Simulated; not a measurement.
# In: further runs on a relaxed guess, part 2 of 2

Aim: for this structure of In, compute bands, density of states and charges, tighten the relaxation, test it by its phonons and repeat the electronic structure at other levels of theory.

DFT PBE, scalar-relativistic, plane waves, PAW. The steps go on from the part before.

**6. Level of theory: LDA**

input.yaml reads:

```yaml
crystal:
  lattice:
    - [4.5019600349, 0.0, 0.0]
    - [0.0, 4.5019600349, 0.0]
    - [0.0, 0.0, 4.5019600349]
  atoms:
    - { symbol: In, position: [0.5, 0.0, 0.0] }
    - { symbol: In, position: [0.0, 0.5, 0.0] }
    - { symbol: In, position: [0.0, 0.0, 0.5] }
basis:
  ecutwfc: 420
kpoints:
  mp_grid: { grid: [10, 10, 10] }
  band_path:
    path:
      - [[0.0, 0.0, 0.0], [0.0, 0.5, 0.0], [0.5, 0.5, 0.0], [0.0, 0.0, 0.0], [0.5, 0.5, 0.5], [0.0, 0.5, 0.0]]
      - [[0.5, 0.5, 0.5], [0.5, 0.5, 0.0]]
    npoints: 14
hamiltonian:
  xc: lda
scf:
  occupations: { method: gaussian, width: 0.1 }
  n_extra_bands: 7
output:
  forces: true
  stress: true
  eigenvalues: true
  populations: true
  dos: { projected: true, de: 0.02, nscf_kmesh: { grid: [12, 12, 12] } }
  bader: true
  write_density: true
  write_potential: true
  elf: true
  volumetric_format: npy
```

Run with:

```
dft run input.yaml --threads 1 --pin off --max-ram 2560MiB --backend cpu --events-out ev --progress --plain --runs-dir out
```

Output:

```text
Warning: RAYON_NUM_THREADS=1 ignored (pool sized by the plan → 1); use --threads N
scf.n_extra_bands = 7 over 20 filled bands (N_el = 39.0): the run solves 27 bands
Engine: dft, x86_64-unknown-linux-gnu
Pseudopotentials: kind: paw
Pseudopotential: In, paw, valence charge 13, recommended cutoff 420 eV (normal), In.paw
Functional definition: SPW92
  exchange = slater_x
  correlation = pw_c
Crystal: 3 atoms, lattice volume = 91.244 Å³
Basis set: ecut = 420 eV, 1791 PW (Γ)
Bands: 27, of which v1, the nominal top of the filled ones, is band 20 counted from 1 (19 counted from 0)
Symmetry: 48 space group operations
Space group: Pm-3m (ITA 221), of the structure as read, at distance tolerance 4.5e-5 Å
k-points: 56 of 1000
Non-local potential: In, projectors of the file, l = 0: 2, l = 1: 2, l = 2: 2, l = 3: 2
PAW form: soft (Blöchl's): semilocal exchange-correlation on the pseudo side does not see the compensation charge
PAW frozen core: In, regenerated for the run's functional, and the local potential with it (the file was generated under x = pbe(κ = 0.804, μ = 0.2195149727645171), c = pbe(β = 0.06672455060314922))
PAW one-centre angular grid: In, 590 points (default); XC on 64 Gauss nodes
Initial density: superposition of atomic densities (neutral atoms: chi_scale 0, normalization atom), corrected by the library's trained network
Initial wavefunctions: pseudopotential atomic-orbital guess
Functional: x = slater, c = lda
SCF iter   1: F=—  HF=-16371.096497 eV  |F-HF|=—  |Δ(HF+E_count)|=         —  Δρ=6.69e-3  dr2=2.36e-2  ethr=1.77e-3  ⟨swp⟩=6.3  Hψ=6983  notcnv=0  defer=11
preconditioner: auto → LDOS  [metal: Δε(μ)=0.016 eV  Ē_g=16.231 eV  σ=0.100 eV  W_gap=0.09  n_scr=18 (ndim 8)  ℏωp=24.3 eV  f_vac=0.042  D(μ)=1.89/eV (n_scr^D=6)  β→1.0]
SCF iter   2: F=—  HF=-16371.091539 eV  |F-HF|=—  |Δ(HF+E_count)|=   4.96e-3  Δρ=4.63e-3  dr2=1.43e-2  ethr=6.04e-5  ⟨swp⟩=2.0  Hψ=3362  notcnv=0  defer=105
SCF iter   3: F=—  HF=-16371.084362 eV  |F-HF|=—  |Δ(HF+E_count)|=   7.18e-3  Δρ=5.34e-4  dr2=1.42e-4  ethr=3.67e-5  ⟨swp⟩=2.0  Hψ=2421  notcnv=0  defer=105
SCF iter   4: F=—  HF=-16371.084354 eV  |F-HF|=—  |Δ(HF+E_count)|=   8.49e-6  Δρ=8.08e-5  dr2=5.68e-6  ethr=3.63e-7  ⟨swp⟩=2.0  Hψ=2473  notcnv=0  defer=105
SCF iter   5: F=—  HF=-16371.084352 eV  |F-HF|=—  |Δ(HF+E_count)|=   2.22e-6  Δρ=1.25e-5  dr2=1.31e-7  ethr=1.46e-8  ⟨swp⟩=2.1  Hψ=2463  notcnv=0  defer=105
SCF iter   6: F=-16371.084352 eV  HF=-16371.084352 eV  |F-HF|=2.81e-9  |Δ(HF+E_count)|=   3.60e-8  Δρ=2.22e-6  dr2=3.78e-9  ethr=2.56e-10  ⟨swp⟩=12.4  Hψ=10563  notcnv=0
SCF 1 converged in 6 iterations: F = -16371.084352 eV  dr2 = 3.78e-9
NSCF: frozen V_eff on 86 k-points
NSCF: frozen V_eff on 84 k-points
SCF converged after 6 iterations
Free energy (F): -16371.084352 eV
Harris-Foulkes:  -16371.084352 eV  (|F-HF|=2.81e-9)
Internal energy: -16371.074943 eV  (E = F + TS)
E sigma→0 (E₀):  -16371.079647 eV
Entropy (-TS):   -0.009409 eV (-3.136 meV/atom)
Fermi energy:    7.827442 eV
--- Per-component energies (eV) ---
  E_band       = -160.676406
  E_kinetic    = 725.408193
  E_local      = -3767.550937  (includes V_loc(G=0)·N_el)
  E_nonlocal   = 1107.488363
  E_hartree    = 1488.021167
  E_xc         = -640.795030
  E_vxc        = -303.066735  (∫ρ·V_xc dr)
  E_paw        = -12039.295161  (= ΣΔE_a)
  E_vpaw       = -899.001114  (= ΣTr[D̂ρ^β])
  E_aug_tail   = 0.000076  (compensation charges beyond the density's cutoff)
  E_ewald      = -3245.205224
  E_core_change = 0.853609  (= ΣΔE_core)
  E_smearing   = -0.009409  (= −TS)
  E_closure    = 0.000000  (closes the sum)
  Σ components = -16371.084352   (vs F -16371.084352, Δ=0.00e0)
--- Forces (eV/Å), atoms counted from 1 ---
  atom   1  In    -0.00000000    -0.00000000    -0.00000000
  atom   2  In     0.00000000     0.00000000    -0.00000000
  atom   3  In     0.00000000     0.00000000     0.00000000
  max |Σ_I F_I| component: 5.17e-29 eV/Å
--- Stress (GPa, compression-positive) ---
       -3.726879       0.000000       0.000000
        0.000000      -3.726879       0.000000
       -0.000000       0.000000      -3.726879
  P = ⅓ Tr σ = -3.7269 GPa (-37.269 kbar)
--- Band table (eV; the first three rows and the last of 56) ---
  k-point 0: bands = ["-6.9481", "-6.9481", "-6.9481", "-6.9386", "-6.7447", "-6.7447", "-6.5150", "-6.5150", "-6.5150", "-6.4090", "-6.4090", "-6.3088", "-6.2393", "-6.2393", "-6.2393", "-1.1345", "6.5130", "6.5130", "6.7386", "6.7386", "6.7386", "11.3197", "13.1542", "13.1542", "13.1542", "15.2615", "15.2615"]
  k-point 1: bands = ["-6.9455", "-6.9335", "-6.9335", "-6.9264", "-6.7424", "-6.7346", "-6.5177", "-6.5158", "-6.5158", "-6.4185", "-6.4088", "-6.3171", "-6.2584", "-6.2584", "-6.2393", "-1.0621", "5.3051", "6.5568", "6.8269", "6.8269", "7.9060", "11.5709", "12.7597", "12.9200", "12.9200", "14.7437", "15.0023"]
  k-point 2: bands = ["-6.9385", "-6.8922", "-6.8906", "-6.8906", "-6.7363", "-6.7059", "-6.5248", "-6.5185", "-6.5185", "-6.4459", "-6.4082", "-6.3411", "-6.3124", "-6.3124", "-6.2392", "-0.8463", "4.0624", "6.6814", "7.0836", "7.0836", "8.9695", "11.9549", "12.2339", "12.2339", "12.3846", "13.7859", "14.8545"]
  k-point 55: bands = ["-6.8215", "-6.8215", "-6.8215", "-6.7553", "-6.7439", "-6.7439", "-6.7439", "-6.4760", "-6.4760", "-6.4760", "-6.4568", "-6.4568", "-6.2942", "-6.2942", "-6.2942", "3.8368", "3.8368", "3.8368", "4.1796", "6.0818", "6.0818", "6.0818", "10.8527", "17.4383", "17.4383", "18.3891", "18.3891"]
--- Löwdin populations: 3 sites ---
  site symbol       q [e]
     0     In     12.9834
     1     In     12.9834
     2     In     12.9834
  spilling = 0.001279 (of n_electrons = 39.000000)
--- Bader charges: 3 sites ---
  site symbol  charge [e]  shift [e]
     0     In      0.0000     0.0000
     1     In      0.0000     0.0000
     2     In      0.0000     0.0000
  estimated error of the sums over rays = 3.8e-6 e
```

Run time: 55 s. Hardware: 1 thread of Intel Xeon at 2.50GHz (Skylake/Cascade Lake), shared host; peak memory 0.43 GiB.

By site:

```
atom  Löwdin electrons  Bader charge (e)  Bader volume (Å³)
 In1             12.98             +0.00               30.4
 In2             12.98             +0.00               30.4
 In3             12.98             +0.00               30.4
```

bands.tsv at the labelled points (eV, zero at the Fermi level; the bands nearest the Fermi level):

```
point  band 16  band 17  band 18  band 19  band 20  band 21  band 22  band 23
    Γ    -8.96    -1.31    -1.31    -1.09    -1.09    -1.09     3.49     5.33
    X    -7.60    -6.22    -0.71     0.35     0.35     2.38     2.38     2.54
    M    -6.00    -5.17    -5.17    -2.27     2.25     2.47     2.91     2.91
    Γ    -8.96    -1.31    -1.31    -1.09    -1.09    -1.09     3.49     5.33
    R    -3.99    -3.99    -3.99    -3.65    -1.75    -1.75    -1.75     3.02
    X    -7.60    -6.22    -0.71     0.35     0.35     2.38     2.38     2.54
    R    -3.99    -3.99    -3.99    -3.65    -1.75    -1.75    -1.75     3.02
    M    -6.00    -5.17    -5.17    -2.27     2.25     2.47     2.91     2.91
```

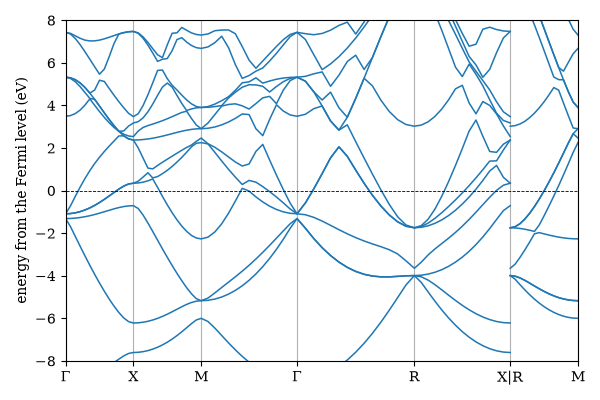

Bands along the path. Deeper bands lie below the window drawn.

Counts of states by energy window (eV from the Fermi level), total and by projection:

```csv
from,to,total,In 5s,In 5p
-8,-7,0.87,0.49,0.38
-7,-6,0.60,0.30,0.29
-6,-5,1.03,0.53,0.49
-5,-4,1.29,0.75,0.52
-4,-3,1.02,0.59,0.42
-3,-2,0.80,0.36,0.44
-2,-1,1.40,0.27,1.11
-1,0,1.58,0.22,1.33
0,1,1.65,0.36,1.26
1,2,1.62,0.40,1.17
2,3,1.56,0.34,1.16
3,4,1.67,0.29,1.14
4,5,2.01,0.30,1.25
```

The solved bands begin to run out at 5.7 eV, so nothing above is shown.

A further 30 or so states lie below the table's range.

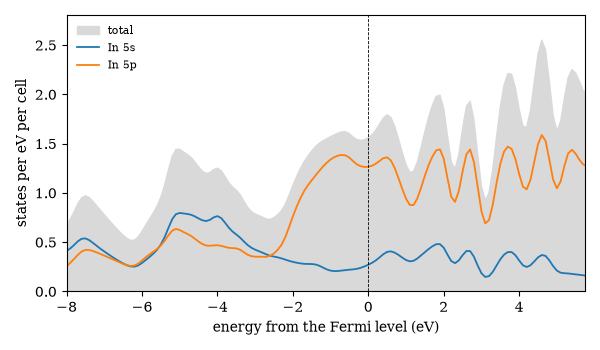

Total and projected density of states, smoothed over about 0.40 eV.

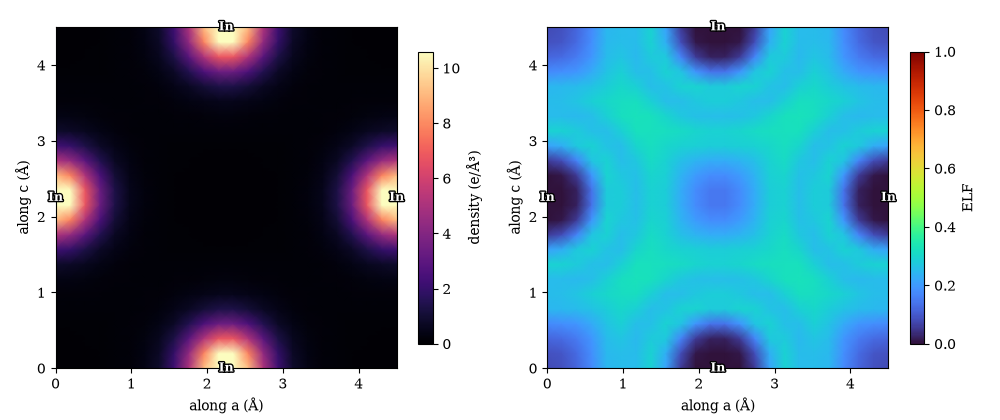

Density (left) and ELF (right) in a lattice plane of the grid's cell (edges 4.50 and 4.50 Å, at 0.000 of the third edge), which holds In. Only atoms in the plane are labelled; the density scale stops at 10.60 e/Å³. Both are smooth fields of the valence electrons: close to the nuclei they are not physical.

**7. The levels side by side**

```
level  gap (eV)  pressure (GPa)  CPU time  against the first
  PBE      0.00             0.0      47 s                × 1
  LDA      0.00            -3.7      55 s              × 1.2
```

All at the geometry relaxed with the first.

**8. What came out**

This closing draws on all 2 parts.

| quantity | value |
| --- | --- |
| gap | none (metal) |
| states at the Fermi level | 1.52 per eV per cell |
| Bader charges | In +0.00 e |
| highest frequency on the q mesh | 157 cm⁻¹ |
| lowest mode on the q mesh | 25i cm⁻¹ at q = (0.000, -0.500, -0.500) |
| gap (LDA) | none (metal) |
| states at the Fermi level (LDA) | 1.54 per eV per cell |
| Bader charges (LDA) | In +0.00 e |

**Reading.** Bands cross the Fermi level: a metal at this level of theory. Of the projected weight within 0.25 eV of the Fermi level, the largest part is In 5p (82 %). A mode at q = (0.00, -0.50, -0.50) is imaginary (25i cm⁻¹); the crystal would distort at that wave vector. All levels find a metal. At this fixed cell LDA gives -3.7 GPa, so it would relax to a smaller volume. In a metal such response values depend on mesh and smearing, which were not converged here.
